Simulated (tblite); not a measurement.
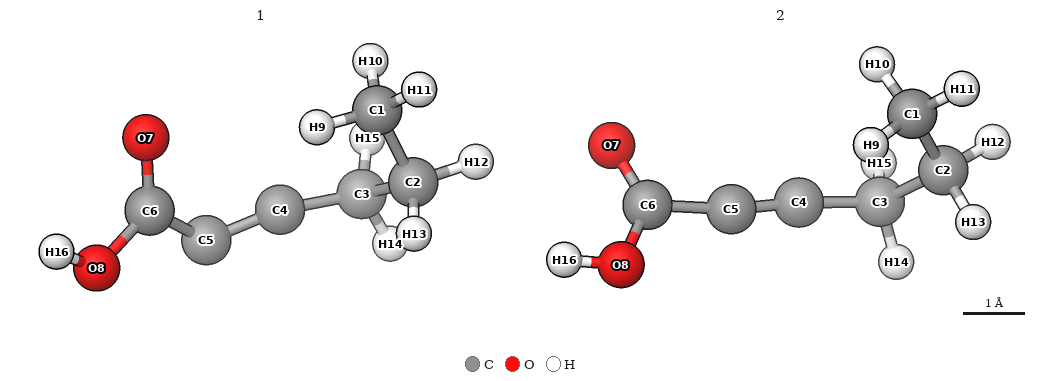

Two geometries of C6H8O2 (charge +1, multiplicity 2), drawn at one scale. One is the start of a relaxation, the other its converged end. Style: ball-and-stick. Shown from a free direction.

These are results of GFN2-xTB geometry optimisation, gas phase in tblite 0.8.0, not measurements. 

Question: Which of the two is the end point?

Answer: Structure 2 is the relaxed one. The largest move after the best rigid fit is that of O7, 1.20 Å. By element the largest moves are O 1.20 Å, H 0.82 Å, C 0.74 Å. Among the contacts that change: C6–O8 1.417 → 1.297 Å, C4–C5 1.320 → 1.215 Å, C6–O7 1.253 → 1.208 Å, C1–H10 1.138 → 1.093 Å. Bond angles that change, for instance: C4–C5–C6 120.5° → 169.9°, C3–C4–C5 161.3° → 174.5°, H12–C2–H13 112.8° → 103.2°. Groups turn about C2–C3 by about 30°. Over 119 geometry steps the energy falls by 179.8 kJ/mol. The run took 1 s on 1 thread of Intel(R) Xeon(R) Processor @ 2.70GHz, on a shared host.
